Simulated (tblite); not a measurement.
## Geometry relaxation of C4H11AlCl2O (part 1 of 2)

System: C4H11AlCl2O, SMILES CC[O+](CCCl)[AlH2-][Cl].
Method: GFN2-xTB geometry optimisation, gas phase (tblite 0.8.0).

It belongs to a series of runs on one base structure; here: H on C replaced by CH2Cl.

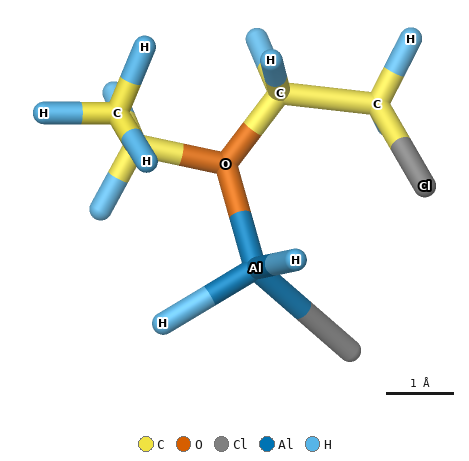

*The starting structure (stick view, seen at a tilt). Sticks mark near contacts.*

Bond lengths as drawn: Al–Cl 2.22 Å, Al–H 1.60 to 1.62 Å, Al–O 1.80 Å, C–C 1.49 to 1.51 Å, C–Cl 1.77 Å, C–H 1.10 to 1.13 Å and C–O 1.35 to 1.40 Å.

## Input
```
{"job": {"kind": "relax", "xc": "GFN2-xTB", "basis": "xTB"}, "charge": 0, "multiplicity": 1}
C      2.033000    -0.619900     0.265100
C      1.270100    -0.095000    -0.923900
O     -0.068800     0.199900    -0.638500
C     -0.774900    -0.873000    -0.221300
C     -2.216000    -0.700700     0.117300
Cl    -2.482900     0.488200     1.396800
Al    -0.186400     1.735100     0.285800
Cl    -1.919300     3.008700    -0.249000
H      1.897200     0.075500     1.138300
H      1.730200    -1.623800     0.624000
H      3.129900    -0.630400     0.069400
H      1.710000     0.875600    -1.234900
H      1.315200    -0.852600    -1.714700
H     -0.725500    -1.653800    -1.037500
H     -0.297500    -1.398500     0.658700
H     -2.738100    -0.348600    -0.802200
H     -2.641600    -1.687900     0.403600
H     -0.215000     1.553800     1.878000
H      1.170600     2.556700    -0.022400
```

The first line tells a small driver script what to run in tblite; the rest is the geometry in Å.

Launch command:
```bash
OMP_NUM_THREADS=1 python <driver script> task.json out
```

## What the program printed
```
step      E/eV     max force
  0    -774.83294    4.001
  1    -775.30782    2.946
  2    -775.57936    1.494
  3    -775.70186    0.735
  4    -775.76104    0.768
  5    -775.80171    0.493
  6    -775.82206    0.392
  7    -775.84414    0.333
  8    -775.86092    0.345
  9    -775.87400    0.379
 10    -775.88463    0.306
 11    -775.89627    0.312
 12    -775.90938    0.426
 13    -775.92277    0.394
 14    -775.93220    0.189
 15    -775.93680    0.167
 16    -775.94067    0.201
 17    -775.94541    0.265
 18    -775.95058    0.234
 19    -775.95576    0.156
 20    -775.96051    0.174
 21    -775.96508    0.195
 22    -775.96958    0.178
 23    -775.97317    0.138
 24    -775.97580    0.130
 25    -775.97827    0.179
 26    -775.98097    0.185
 27    -775.98377    0.151
 28    -775.98653    0.139
 29    -775.98949    0.130
 30    -775.99299    0.178
 31    -775.99659    0.172
 32    -775.99964    0.157
 33    -776.00227    0.115
 34    -776.00496    0.146
 35    -776.00797    0.179
 36    -776.01085    0.148
 37    -776.01286    0.082
 38    -776.01409    0.076
 39    -776.01510    0.079
 40    -776.01611    0.083
 41    -776.01705    0.072
 42    -776.01781    0.061
 43    -776.01835    0.065
 44    -776.01878    0.063
 45    -776.01918    0.057
 46    -776.01964    0.061
 47    -776.02005    0.062
 48    -776.02048    0.048
 49    -776.02087    0.045
 50    -776.02125    0.056
 51    -776.02170    0.056
 52    -776.02229    0.064
 53    -776.02299    0.072
 54    -776.02373    0.075
 55    -776.02455    0.080
 56    -776.02557    0.108
 57    -776.02670    0.104
 58    -776.02765    0.068
 59    -776.02830    0.058
 60    -776.02884    0.056
 61    -776.02952    0.074
 62    -776.03034    0.076
 63    -776.03112    0.066
 64    -776.03175    0.061
 65    -776.03239    0.064
 66    -776.03314    0.066
 67    -776.03397    0.067
 68    -776.03483    0.073
 69    -776.03572    0.084
 70    -776.03672    0.103
 71    -776.03786    0.112
 72    -776.03910    0.106
 73    -776.04070    0.087
 74    -776.04257    0.114
 75    -776.04492    0.146
 76    -776.04728    0.150
 77    -776.04973    0.164
 78    -776.05237    0.124
 79    -776.05517    0.129
 80    -776.05716    0.127
 81    -776.06064    0.102
 82    -776.06278    0.120
 83    -776.06509    0.115
 84    -776.06575    0.141
 85    -776.06754    0.089
 86    -776.06834    0.074
 87    -776.06974    0.058
 88    -776.07054    0.070
 89    -776.07182    0.071
 90    -776.07281    0.083
 91    -776.07393    0.086
 92    -776.07509    0.076
 93    -776.07661    0.089
 94    -776.07824    0.082
 95    -776.07968    0.072
 96    -776.08078    0.079
 97    -776.08165    0.071
 98    -776.08254    0.065
 99    -776.08358    0.070
100    -776.08461    0.066
101    -776.08556    0.060
102    -776.08647    0.067
103    -776.08763    0.070
104    -776.08920    0.081
105    -776.09108    0.108
106    -776.09313    0.112
107    -776.09501    0.135
108    -776.09668    0.096
109    -776.09812    0.107
110    -776.09942    0.075
111    -776.10018    0.073
112    -776.10083    0.066
113    -776.10158    0.051
114    -776.10223    0.063
115    -776.10279    0.065
116    -776.10353    0.075
117    -776.10442    0.078
118    -776.10559    0.080
119    -776.10684    0.057
120    -776.10777    0.056
121    -776.10840    0.059
122    -776.10909    0.051
123    -776.10961    0.041
124    -776.11010    0.041
125    -776.11052    0.046
126    -776.11089    0.045
127    -776.11122    0.046
128    -776.11153    0.038
129    -776.11185    0.033
130    -776.11213    0.029
131    -776.11231    0.026
132    -776.11249    0.029
133    -776.11272    0.031
134    -776.11304    0.038
135    -776.11340    0.037
136    -776.11372    0.053
137    -776.11398    0.036
138    -776.11427    0.048
139    -776.11456    0.048
140    -776.11487    0.043
141    -776.11511    0.034
142    -776.11540    0.038
143    -776.11560    0.031
144    -776.11575    0.027
145    -776.11586    0.028
146    -776.11598    0.023
147    -776.11609    0.024
148    -776.11618    0.024
149    -776.11627    0.021
150    -776.11639    0.022
151    -776.11652    0.021
152    -776.11663    0.021
153    -776.11671    0.021
154    -776.11677    0.017
155    -776.11682    0.014
156    -776.11687    0.016
157    -776.11692    0.017
158    -776.11696    0.017
159    -776.11701    0.020
160    -776.11708    0.016
161    -776.11713    0.015
162    -776.11716    0.012
163    -776.11719    0.009
```

## Trajectory as extended XYZ (Å, eV, eV/Å), 11 of the 164 frames kept, from step=0 to step=163
```
19
Properties=species:S:1:pos:R:3:forces:R:3 step=0 energy=-774.83294
C     2.0330   -0.6199    0.2651    0.9450   0.2540   1.5860
C     1.2701   -0.0950   -0.9239    1.0410  -0.1950  -0.4420
O    -0.0688    0.1999   -0.6385    0.1010   1.1700   0.0850
C    -0.7749   -0.8730   -0.2213    0.1700  -3.9580   0.5620
C    -2.2160   -0.7007    0.1173   -1.3350  -0.0140  -0.9790
Cl   -2.4829    0.4882    1.3968   -0.3230  -0.6290   0.1510
Al   -0.1864    1.7351    0.2858   -0.8890   3.6630   1.2190
Cl   -1.9193    3.0087   -0.2490    1.1400  -0.6720  -0.1680
H     1.8972    0.0755    1.1383   -0.0150  -0.4170  -0.7640
H     1.7302   -1.6238    0.6240    0.2360   0.5080  -0.4880
H     3.1299   -0.6304    0.0694   -0.8490  -0.1050  -0.0560
H     1.7100    0.8756   -1.2349   -0.1220  -0.4990  -0.0300
H     1.3152   -0.8526   -1.7147   -0.0600   0.1520  -0.3450
H    -0.7255   -1.6538   -1.0375   -0.1560   0.3040   0.2280
H    -0.2975   -1.3985    0.6587   -0.2160   0.6780  -0.4210
H    -2.7381   -0.3486   -0.8022    0.0210  -0.0130   0.5780
H    -2.6416   -1.6879    0.4036    0.2140   0.6400  -0.0350
H    -0.2150    1.5538    1.8780    0.5040  -0.2960  -0.4360
H     1.1706    2.5567   -0.0224   -0.4060  -0.5700  -0.2460
19
Properties=species:S:1:pos:R:3:forces:R:3 step=16 energy=-775.94067
C     2.1010   -0.5963    0.2912    0.0100  -0.0100  -0.0060
C     1.2555   -0.1029   -0.8740    0.0180  -0.0150   0.0660
O    -0.0808    0.1859   -0.4582   -0.0100  -0.0630   0.0280
C    -0.8025   -1.0078   -0.1834   -0.0460   0.0340  -0.0020
C    -2.2837   -0.7620    0.0347    0.0110   0.0430   0.0020
Cl   -2.4923    0.2965    1.4465    0.0120  -0.0420  -0.0300
Al   -0.2088    2.0234    0.4584   -0.1190   0.0620  -0.1500
Cl   -1.7686    3.0378   -0.4136   -0.0600  -0.1070   0.0540
H     1.9465    0.0846    1.1266    0.0380   0.0000   0.0000
H     1.8213   -1.6033    0.5921    0.0370  -0.0010   0.0110
H     3.1547   -0.5988    0.0298   -0.0130   0.0240  -0.0660
H     1.6607    0.8389   -1.2439   -0.0560   0.0280   0.0110
H     1.2256   -0.8271   -1.6990   -0.0040   0.0150   0.0430
H    -0.6835   -1.6871   -1.0394    0.0030  -0.0420   0.0190
H    -0.3960   -1.4747    0.7206   -0.0090  -0.0650  -0.0400
H    -2.7580   -0.2772   -0.8174    0.0870   0.0880  -0.0360
H    -2.7748   -1.7145    0.2396   -0.0190   0.0650   0.0200
H    -0.0222    1.6103    1.9301   -0.0330   0.0000   0.1130
H     1.0961    2.5834   -0.1481    0.1530  -0.0150  -0.0400
19
Properties=species:S:1:pos:R:3:forces:R:3 step=33 energy=-776.00227
C     2.1970   -0.5912    0.2804   -0.0140   0.0030  -0.0320
C     1.2650   -0.1292   -0.8272   -0.0400  -0.0090   0.0190
O    -0.0537    0.1188   -0.3347   -0.0380   0.0670  -0.0860
C    -0.8333   -1.0582   -0.1547    0.0420   0.0950  -0.0210
C    -2.2990   -0.6933    0.0136    0.0760   0.0140   0.0170
Cl   -2.4937    0.2278    1.5188    0.0500  -0.0360  -0.0080
Al   -0.2445    1.9960    0.4336   -0.0720   0.0360   0.0420
Cl   -1.8933    2.8603   -0.4453    0.0520  -0.0570  -0.0090
H     2.0961    0.1030    1.1134    0.0170  -0.0490   0.0070
H     1.9573   -1.5998    0.6110    0.0260   0.0350   0.0340
H     3.2250   -0.5705   -0.0691   -0.0050  -0.0340  -0.0080
H     1.6120    0.8315   -1.2142   -0.0340  -0.0330   0.0250
H     1.2159   -0.8433   -1.6580   -0.0240  -0.0430   0.0510
H    -0.7315   -1.6944   -1.0463    0.0300   0.0140   0.0260
H    -0.4704   -1.6020    0.7264   -0.0830  -0.0290  -0.0350
H    -2.6272   -0.0567   -0.8114    0.0060   0.0030   0.0620
H    -2.9209   -1.5869    0.0835    0.0750   0.0420  -0.0300
H    -0.0845    1.7537    1.9537   -0.0480  -0.0390  -0.0010
H     1.0740    2.5437   -0.1810   -0.0160   0.0210  -0.0510
19
Properties=species:S:1:pos:R:3:forces:R:3 step=49 energy=-776.02087
C     2.2255   -0.6019    0.2844   -0.0060  -0.0030   0.0170
C     1.2764   -0.1439   -0.8104    0.0150  -0.0090  -0.0020
O    -0.0351    0.1326   -0.3196    0.0120   0.0080  -0.0030
C    -0.8309   -1.0319   -0.1667    0.0150  -0.0140  -0.0190
C    -2.2855   -0.6489    0.0190    0.0150  -0.0120   0.0080
Cl   -2.4577    0.1640    1.5823   -0.0180   0.0110   0.0290
Al   -0.2933    1.9923    0.4356    0.0010  -0.0200   0.0160
Cl   -1.9551    2.7694   -0.4926   -0.0160   0.0020   0.0030
H     2.1680    0.1013    1.1125    0.0090   0.0100  -0.0050
H     1.9794   -1.5979    0.6452   -0.0090   0.0030   0.0050
H     3.2419   -0.6125   -0.1002   -0.0200  -0.0170   0.0210
H     1.6346    0.7981   -1.2286   -0.0220   0.0070   0.0210
H     1.2053   -0.8864   -1.6136    0.0050   0.0080  -0.0220
H    -0.7357   -1.6478   -1.0717   -0.0160  -0.0090  -0.0330
H    -0.4828   -1.6127    0.6967   -0.0270   0.0010  -0.0090
H    -2.5981    0.0545   -0.7558    0.0060  -0.0100   0.0270
H    -2.9244   -1.5308    0.0228    0.0210  -0.0060  -0.0150
H    -0.1483    1.7627    1.9579    0.0120   0.0250  -0.0080
H     1.0060    2.5490   -0.2048    0.0240   0.0240  -0.0290
19
Properties=species:S:1:pos:R:3:forces:R:3 step=65 energy=-776.03239
C     2.1950   -0.6267    0.3334    0.0130  -0.0050   0.0120
C     1.3019   -0.1328   -0.7905   -0.0090   0.0030   0.0160
O    -0.0210    0.1554   -0.3376   -0.0440   0.0310  -0.0340
C    -0.8231   -1.0104   -0.2272   -0.0110  -0.0400  -0.0080
C    -2.2686   -0.6555    0.0539   -0.0170  -0.0150  -0.0270
Cl   -2.3920    0.0419    1.6785    0.0290   0.0230  -0.0130
Al   -0.2867    2.0189    0.3761    0.0240  -0.0250   0.0070
Cl   -2.0249    2.7118   -0.4642   -0.0480   0.0320  -0.0150
H     2.2032    0.1192    1.1258    0.0270  -0.0210  -0.0140
H     1.8465   -1.5722    0.7421    0.0100  -0.0060  -0.0050
H     3.2030   -0.7652   -0.0462    0.0280   0.0150   0.0460
H     1.6919    0.8121   -1.1736   -0.0220  -0.0140   0.0070
H     1.2478   -0.8576   -1.6122   -0.0030   0.0130   0.0150
H    -0.7758   -1.5668   -1.1748    0.0070   0.0210  -0.0230
H    -0.4402   -1.6496    0.5778   -0.0130  -0.0020  -0.0040
H    -2.6289    0.0921   -0.6550    0.0200   0.0120   0.0180
H    -2.8916   -1.5488    0.0154    0.0120   0.0070   0.0250
H    -0.1177    1.8291    1.9006    0.0330   0.0010  -0.0120
H     0.9714    2.6143   -0.3298   -0.0370  -0.0300   0.0090
```

The GFN2-xTB geometry optimisation behind this (19 atoms in its input) took 1.7 s on one thread of Arm Neoverse V1, with a peak memory of 0.18 GiB. The host was shared with other jobs, which can slow a run.
